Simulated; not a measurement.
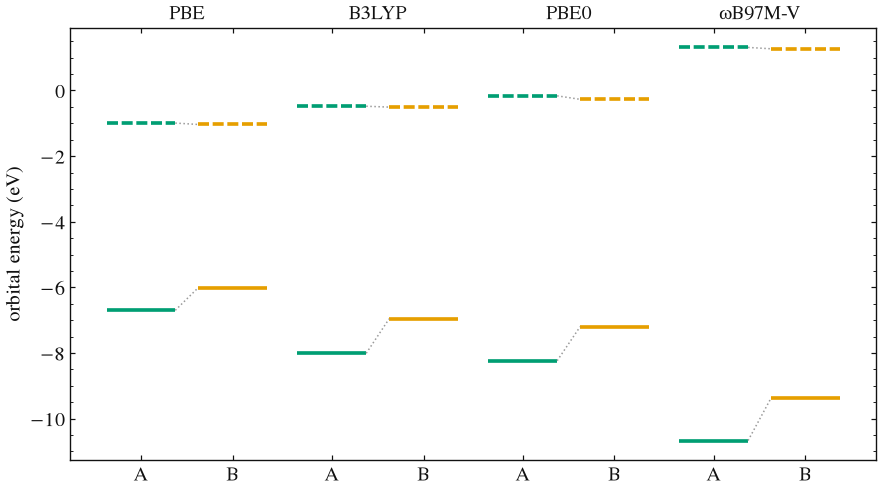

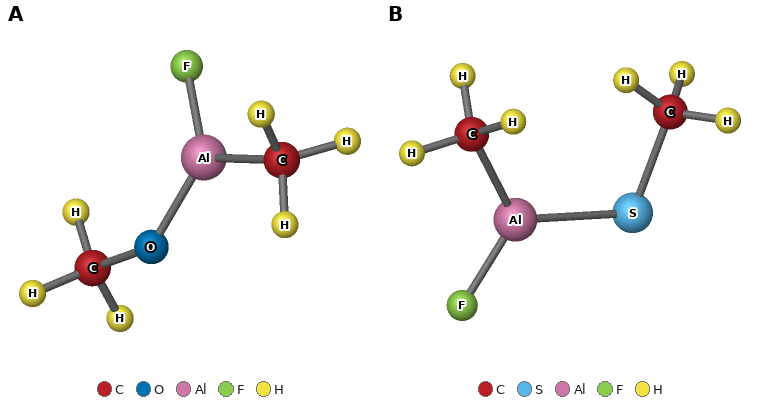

One change: A, C₂H₆AlFO (SMILES C[O][Al]([CH3])[F]), becomes B, C₂H₆AlFS (SMILES C[S][Al]([CH3])[F]). CH₃O (bound through O) on Al is replaced by CH₃S (bound through S). HOMO (solid) and LUMO (dashed) computed in def2-TZVPP at PBE0-D4/def2-TZVP geometries, both minima by their frequencies, gas phase. Empty levels above zero depend strongly on the basis.

> What does the change do to HOMO and LUMO?

PBE: the HOMO rises by 0.69 eV, the LUMO falls by 0.04 eV, and the separation goes from 5.71 to 4.97 eV. B3LYP: the HOMO rises by 1.05 eV, the LUMO falls by 0.03 eV, and the separation goes from 7.53 to 6.45 eV. PBE0: the HOMO rises by 1.04 eV, the LUMO falls by 0.11 eV, and the separation goes from 8.07 to 6.93 eV. ωB97M-V: the HOMO rises by 1.29 eV, the LUMO falls by 0.04 eV, and the separation goes from 11.98 to 10.65 eV.

> Do the functionals agree on the effect?

They agree on the direction for both levels; the HOMO shift lies between 0.69 and 1.29 eV and the LUMO shift between −0.11 and −0.03 eV, while the separations themselves differ by up to 6.3 eV between functionals.

Note: one conformer of each flexible molecule.
